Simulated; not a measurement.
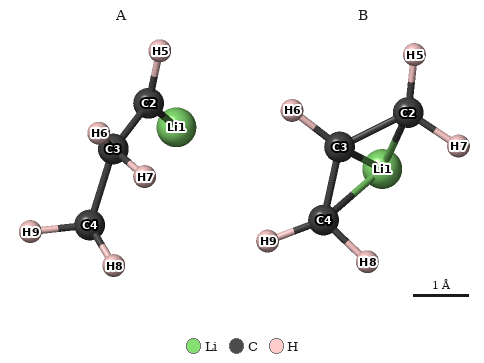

Two geometries of C₃H₅Li, drawn at one scale. One is the start of a relaxation, the other its converged end. Style: ball-and-stick. Shown from a free direction.

Level of theory: RKS PBE-D4/def2-SVP. Set-up: force threshold 0.03 eV/Å; at most 250 steps.

Which one is relaxed?

Answer. Structure B is the relaxed one. H7 moves most after the best rigid fit: 1.60 Å. By element the largest moves are H 1.60 Å, Li 1.31 Å, C 0.82 Å. Some distances before and after: Li1–H8 4.079 → 2.340 Å, Li1–C4 3.326 → 2.071 Å, Li1–H7 3.551 → 2.341 Å, C3–H7 1.060 → 2.177 Å. New bonds form, among them: C2–H7 (2.06 → 1.11 Å), Li1–C3 (2.92 → 2.03 Å), Li1–C4 (3.33 → 2.07 Å). Bonds break, among them: C3–H7 (1.06 → 2.18 Å). Among the angles between lasting bonds that change: Li1–C2–C3 124.1° → 68.2°, Li1–C2–H5 124.4° → 134.6°, H8–C4–H9 106.4° → 115.3°. Over 20 geometry steps the energy falls by 5.977 eV. Largest force component: 3 eV/Å at the start, 0.014 eV/Å at the end.

Time and hardware: the run behind this (9 atoms in its input) took 29 s of wall time on 2 threads of Intel Xeon Platinum 8259CL. Launch command: `dft run in.yaml --threads 2 --pin off --events-out ev --progress --plain --max-ram 4352MiB`. The host was shared, so the time is rough. The program was a development build.
